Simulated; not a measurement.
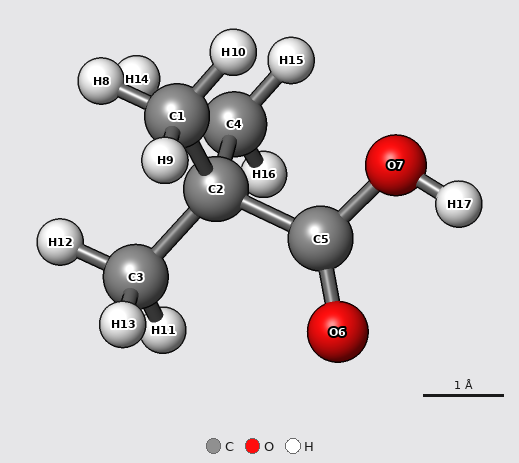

Fig. 1: The input geometry (ball-and-stick view, seen at a tilt; atoms are numbered from 1 in the order of the input). Sticks are drawn by distance; a stretched bond gets none, so the picture shows separate pieces.

**Run report: C$_{5}$H$_{10}$O$_{2}$, single-point calculation**

C$_{5}$H$_{10}$O$_{2}$, computed with BLYP/6-31G*, RKS.

A bond length was changed on purpose from its optimised value.

### Input file
```yaml
crystal:
  periodic: [false, false, false]
  atoms:
    - symbol: C
      position_ang: [0.912236, 0.103104, 1.106432]
    - symbol: C
      position_ang: [0.007186, 0.211834, -0.123528]
    - symbol: C
      position_ang: [0.658476, -0.467686, -1.318968]
    - symbol: C
      position_ang: [-1.351754, -0.427036, 0.174382]
    - symbol: C
      position_ang: [-0.203834, 1.679994, -0.445238]
    - symbol: O
      position_ang: [0.093356, 2.226124, -1.473018]
    - symbol: O
      position_ang: [-0.781004, 2.349274, 0.571252]
    - symbol: H
      position_ang: [1.083436, -0.951046, 1.337912]
    - symbol: H
      position_ang: [1.883616, 0.569364, 0.924282]
    - symbol: H
      position_ang: [0.459366, 0.578264, 1.977332]
    - symbol: H
      position_ang: [0.031976, -0.388246, -2.208598]
    - symbol: H
      position_ang: [0.815116, -1.526046, -1.097578]
    - symbol: H
      position_ang: [1.623296, -0.015626, -1.553438]
    - symbol: H
      position_ang: [-1.170950, -1.807300, 0.457730]
    - symbol: H
      position_ang: [-1.832184, 0.041444, 1.034042]
    - symbol: H
      position_ang: [-2.023164, -0.345196, -0.683918]
    - symbol: H
      position_ang: [-0.872754, 3.265164, 0.274702]
basis:
  gaussian: {orbitals: 6-31G_st_-spherical.json}
hamiltonian: {xc: {name: BLYP}}
accuracy: high
output: {orbitals: {seedname: orbitals}}
```

Launched with:
```bash
dft run input.yaml --threads 1 --pin off --max-ram 3480MiB --events-out events.jsonl --progress --plain --runs-dir runs
```

### Output
```
Functional definition: BLYP
  name "BLYP"
  parameter beta = 0.0042
  parameter a = 0.04918
  parameter b = 0.132
  parameter c = 0.2533
  parameter d = 0.349
  exchange = b88_x(beta = beta)
  correlation = lyp_c(a = a, b = b, c = c, d = d)
3001 factors; integrals over basis functions are off by at most 3.5e-9 eV
mean field evaluation 1: about -9421.2055 eV, gradient 8.7e1 eV
mean field evaluation 2: about -9392.3848 eV, gradient 1.4e2 eV
mean field evaluation 4: about -9437.4936 eV, gradient 1.2e1 eV
mean field evaluation 8: about -9437.7574 eV, gradient 9.2e-1 eV
mean field evaluation 16: about -9437.7593 eV, gradient 1.0e-4 eV
mean field -9437.75932101 eV, -346.8312579040 hartree, gradient 2.8e-8 eV, S^2 0.000000; 0 other end points of the search recorded, 0 dependent functions left out
reference -9437.75937654 eV, -346.8312599450 hartree; 28, 28 occupied and 90, 90 virtual orbitals, 3001 factors
Total energy: -9437.75937654 eV, -346.8312599450 hartree
```

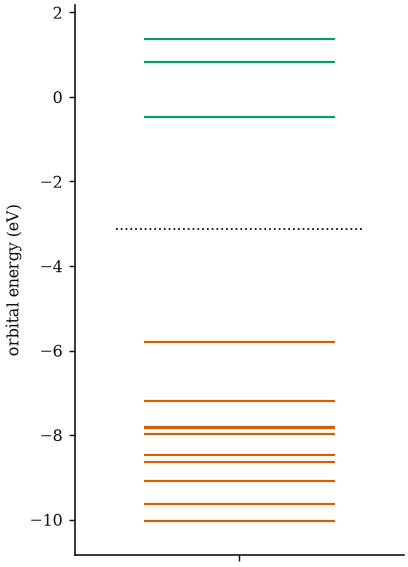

Fig. 2: Orbital energies near the frontier; the dotted line parts filled from empty levels, and levels within 0.02 eV of each other stand side by side. Highest filled −5.79 eV, lowest empty −0.47 eV, 5.32 eV apart.

### Results in brief

```tsv
quantity	value
outcome	converged
total energy	−346.831260 hartree
basis functions	118
SCF solution under orbital rotations	stable
HOMO	−5.79 eV
LUMO	−0.47 eV
hardware	1 thread of Intel Xeon (Emerald Rapids), 32 GiB of memory available, shared host
wall time	9.6 s
peak memory	0.45 GiB
```
